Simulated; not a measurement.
## Single-point calculation, with input and output: Li3Rh

Li3Rh (P2₁/m, 8 atoms in the cell), computed with DFT PBE, scalar-relativistic, plane waves, PAW, no spin polarisation.

The structure was made by a generator, so it may or may not be a known phase. Figures and captions count atoms from 1; the log counts them from 0 in places.

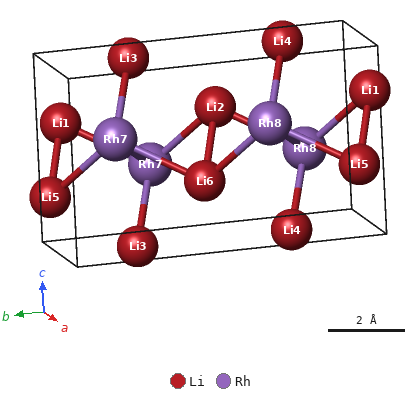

The structure as given in the input (ball-and-stick view of the cell of the calculation, seen at an oblique angle; atoms are numbered from 1 in the order of the input).

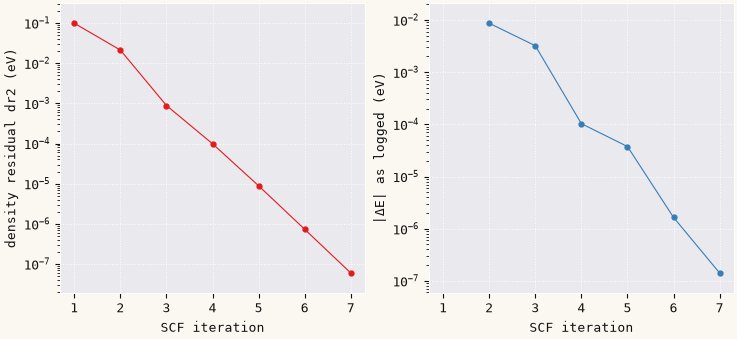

Convergence of the self-consistent field: density residual dr2 and size of the energy change against the SCF iteration. The residual falls at every step.

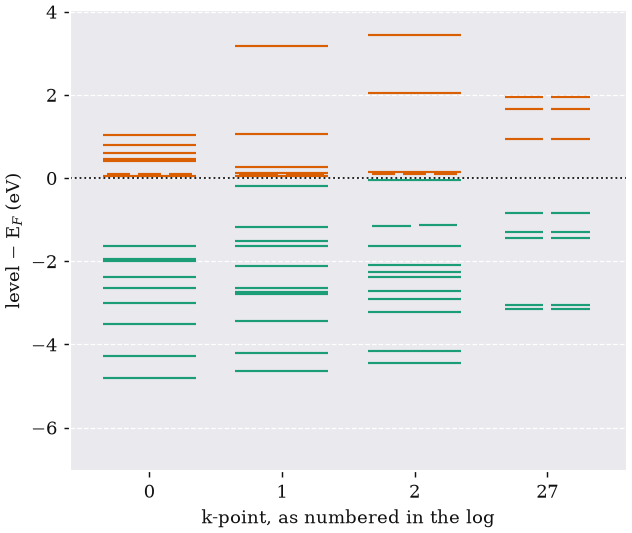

Kohn–Sham levels near the Fermi level (dotted) at the few k-points that the log prints; levels within 0.02 eV of each other stand side by side. The system is metallic on the full mesh.

The input and output of the run follow.

## The input
```yaml
crystal:
  lattice:
    - [2.5878792139, 0.0, 0.0]
    - [0.0, 8.8151489615, 0.0]
    - [-0.6739213823, 0.0, 5.0323077927]
  atoms:
    - { symbol: Li, position: [0.7086131712, 0.0002023621, 0.724296643] }
    - { symbol: Li, position: [0.7086131712, 0.4997976379, 0.724296643] }
    - { symbol: Li, position: [0.5088233946, 0.75, 0.0002535092] }
    - { symbol: Li, position: [0.4911766054, 0.25, 0.9997464908] }
    - { symbol: Li, position: [0.2913868288, 0.9997976379, 0.275703357] }
    - { symbol: Li, position: [0.2913868288, 0.5002023621, 0.275703357] }
    - { symbol: Rh, position: [0.0026461776, 0.75, 0.501640017] }
    - { symbol: Rh, position: [0.9973538224, 0.25, 0.498359983] }
basis:
  ecutwfc: 420
kpoints:
  mp_grid: { grid: [6, 2, 4] }
hamiltonian:
  xc: pbe
scf:
  occupations: { method: gaussian, width: 0.1 }
  lower_state_search: "off"
output:
  forces: true
  stress: true
  eigenvalues: true
```

Launched with:
```bash
dft run input.yaml --threads 1 --pin off --max-ram 3072MiB --backend cpu --events-out ev --progress --plain --runs-dir out
```

## Output
```
Engine: dft, x86_64-unknown-linux-gnu
Pseudopotentials: kind: paw
Pseudopotential: Li, paw, valence charge 3, recommended cutoff 420 eV (normal), Li.paw
Pseudopotential: Rh, paw, valence charge 17, recommended cutoff 420 eV (normal), Rh.paw
Functional definition: PBE
  parameter kappa = 0.804
  parameter beta = 0.06672455060314922
  exchange = pbe_x(kappa = kappa, mu = beta*pi^2/3)
  correlation = pbe_c(beta = beta)
Crystal: 8 atoms, lattice volume = 114.800 Å³
Basis set: ecut = 420 eV, 2255 PW (Γ), exchange–correlation on 36×120×72 points (8 copies of the dense FFT grid, shifted against one another)
Bands: 34, of which v1, the nominal top of the filled ones, is band 26 counted from 1 (25 counted from 0)
Symmetry: 4 space group operations
Space group: P21/m (ITA 11), of the structure as read, at distance tolerance 4.9e-5 Å
k-points: 28 of 48
Non-local potential: Li, projectors of the file, l = 0: 3, l = 1: 2, l = 2: 1
Non-local potential: Rh, projectors of the file, l = 0: 3, l = 1: 2, l = 2: 2, l = 3: 1
PAW form: soft (Blöchl's): semilocal exchange-correlation on the pseudo side does not see the compensation charge
PAW one-centre angular grid: Li, 110 points (default); XC on 64 Gauss nodes
PAW one-centre angular grid: Rh, 590 points (default); XC on 64 Gauss nodes
Initial density: superposition of atomic densities (neutral atoms: chi_scale 0, normalization atom), corrected by the library's trained network
Initial wavefunctions: pseudopotential atomic-orbital guess
Functional: x = pbe(κ = 0.804, μ = 0.2195149727645171), c = pbe(β = 0.06672455060314922)
SCF iter   1: F=—  HF=-14034.580449 eV  |F-HF|=—  |Δ(HF+E_count)|=         —  Δρ=1.47e-2  dr2=9.88e-2  ethr=1.77e-3  ⟨swp⟩=6.9  Hψ=3759  notcnv=0  defer=1
preconditioner: auto → Kerker (q_TF=auto, 2.391 Å⁻¹)  [metal: Δε(μ)=0.036 eV  Ē_g=4.958 eV  σ=0.100 eV  W_gap=0.19  n_scr=16 (ndim 8)  ℏωp=17.0 eV  f_vac=0.000  D(μ)=6.01/eV (n_scr^D=58)]
SCF iter   2: F=—  HF=-14034.571781 eV  |F-HF|=—  |Δ(HF+E_count)|=   8.67e-3  Δρ=6.74e-3  dr2=2.12e-2  ethr=1.90e-4  ⟨swp⟩=1.0  Hψ=1176  notcnv=0  defer=1
SCF iter   3: F=—  HF=-14034.568566 eV  |F-HF|=—  |Δ(HF+E_count)|=   3.21e-3  Δρ=6.81e-4  dr2=8.83e-4  ethr=4.08e-5  ⟨swp⟩=1.0  Hψ=894  notcnv=0  defer=1
SCF iter   4: F=—  HF=-14034.568464 eV  |F-HF|=—  |Δ(HF+E_count)|=   1.03e-4  Δρ=2.09e-4  dr2=9.84e-5  ethr=1.70e-6  ⟨swp⟩=2.2  Hψ=1164  notcnv=0  defer=1
SCF iter   5: F=—  HF=-14034.568501 eV  |F-HF|=—  |Δ(HF+E_count)|=   3.75e-5  Δρ=9.52e-5  dr2=8.83e-6  ethr=1.89e-7  ⟨swp⟩=2.0  Hψ=1113  notcnv=0  defer=1
SCF iter   6: F=—  HF=-14034.568500 eV  |F-HF|=—  |Δ(HF+E_count)|=   1.64e-6  Δρ=2.09e-5  dr2=7.29e-7  ethr=1.70e-8  ⟨swp⟩=2.1  Hψ=1098  notcnv=0  defer=1
SCF iter   7: F=-14034.568500 eV  HF=-14034.568500 eV  |F-HF|=3.17e-8  |Δ(HF+E_count)|=   1.41e-7  Δρ=8.06e-6  dr2=5.95e-8  ethr=1.92e-10  ⟨swp⟩=7.9  Hψ=3824  notcnv=0
SCF 1 converged in 7 iterations: F = -14034.568500 eV  dr2 = 5.95e-8
  greatest PAW one-centre occupation: 1.000 electrons in one spin orbital (limit 2), on the Rh atom at site 7 (counted from 0), in its partial waves of l = 0
SCF converged after 7 iterations
Free energy (F): -14034.568500 eV
Harris-Foulkes:  -14034.568500 eV  (|F-HF|=3.17e-8)
Internal energy: -14034.532525 eV  (E = F + TS)
E sigma→0 (E₀):  -14034.550512 eV
Entropy (-TS):   -0.035974 eV (-4.497 meV/atom)
Fermi energy:    6.698086 eV
--- Per-component energies (eV) ---
  E_band       = -1108.162279
  E_kinetic    = 1279.034296
  E_local      = -6783.041226  (includes V_loc(G=0)·N_el)
  E_nonlocal   = 514.598177
  E_hartree    = 2569.811311
  E_xc         = -506.261913
  E_vxc        = -637.358442  (∫ρ·V_xc dr)
  E_paw        = -7301.793212  (= ΣΔE_a)
  E_vpaw       = -621.022946  (= ΣTr[D̂ρ^β])
  E_aug_tail   = 0.001856  (compensation charges beyond the density's cutoff)
  E_ewald      = -3806.881814
  E_smearing   = -0.035974  (= −TS)
  E_closure    = -0.000000  (closes the sum)
  Σ components = -14034.568500   (vs F -14034.568500, Δ=0.00e0)
--- Forces (eV/Å), atoms counted from 1 ---
  atom   1  Li    -0.02120631     0.00162516    -0.03150534
  atom   2  Li    -0.02120631    -0.00162516    -0.03150534
  atom   3  Li    -0.00340667     0.00000000     0.00429122
  atom   4  Li     0.00340667     0.00000000    -0.00429122
  atom   5  Li     0.02120631    -0.00162516     0.03150534
  atom   6  Li     0.02120631     0.00162516     0.03150534
  atom   7  Rh     0.00188367     0.00000000    -0.00266762
  atom   8  Rh    -0.00188367     0.00000000     0.00266762
  max |Σ_I F_I| component: 7.16e-18 eV/Å
--- Stress (GPa, compression-positive) ---
        0.501238       0.000000      -0.288189
        0.000000      -0.048122       0.000000
       -0.288190       0.000000      -0.318596
  P = ⅓ Tr σ = 0.0448 GPa (0.448 kbar)
--- Band table (eV; the first three rows and the last of 28) ---
  k-point 0: bands = ["-71.1331", "-71.1331", "-39.1447", "-39.1111", "-39.0723", "-39.0565", "-39.0093", "-39.0056", "-38.9416", "-38.9367", "-38.9234", "-38.9042", "-38.8968", "-38.8940", "1.8938", "2.4184", "3.1821", "3.6965", "4.0586", "4.3242", "4.7021", "4.7532", "5.0551", "6.7585", "6.7908", "6.8029", "6.8071", "7.1135", "7.1556", "7.2911", "7.4854", "7.7295", "12.2219", "13.0348"]
  k-point 1: bands = ["-71.1331", "-71.1331", "-39.1420", "-39.1080", "-39.0822", "-39.0597", "-39.0282", "-39.0123", "-38.9415", "-38.9179", "-38.9098", "-38.9037", "-38.8966", "-38.8941", "2.0592", "2.4845", "3.2559", "3.9040", "3.9663", "4.0500", "4.5786", "5.0565", "5.1847", "5.5319", "6.5098", "6.7388", "6.7907", "6.8018", "6.8115", "6.9640", "7.7631", "9.8684", "11.6239", "12.9784"]
  k-point 2: bands = ["-71.1331", "-71.1331", "-39.1391", "-39.1008", "-39.0957", "-39.0631", "-39.0420", "-39.0170", "-38.9415", "-38.9048", "-38.9032", "-38.8985", "-38.8956", "-38.8941", "2.2527", "2.5448", "3.4688", "3.7811", "3.9836", "4.3094", "4.4388", "4.5993", "5.0583", "5.5420", "5.5606", "6.6464", "6.7907", "6.7994", "6.8000", "6.8433", "8.7354", "10.1447", "11.2865", "12.9300"]
  k-point 27: bands = ["-71.0721", "-71.0721", "-39.4556", "-39.4556", "-39.0620", "-39.0620", "-39.0392", "-39.0392", "-38.9719", "-38.9719", "-38.8753", "-38.8753", "-38.8730", "-38.8730", "3.5514", "3.5514", "3.6434", "3.6434", "5.2666", "5.2666", "5.4052", "5.4052", "5.8689", "5.8689", "7.6477", "7.6477", "8.3620", "8.3620", "8.6510", "8.6510", "12.1983", "12.1983", "12.3847", "12.3847"]
```

## Key numbers

```json
{"quantity": "outcome", "value": "converged"}
{"quantity": "space group (tolerance 0.01 Å)", "value": "P2₁/m (11)"}
{"quantity": "electrons treated", "value": "52"}
{"quantity": "free energy", "value": "−14034.5685 eV"}
{"quantity": "Fermi energy", "value": "6.698 eV"}
{"quantity": "gap on the k-point mesh", "value": "none (metallic)"}
{"quantity": "pressure", "value": "0.04 GPa"}
{"quantity": "largest force (length of the vector)", "value": "0.038 eV/Å"}
{"quantity": "hardware", "value": "1 thread of Intel Xeon @ 2.50GHz (Skylake/Cascade Lake), 12 GiB of memory available, shared host"}
{"quantity": "wall time", "value": "7.5 s"}
{"quantity": "peak memory", "value": "0.45 GiB"}
```
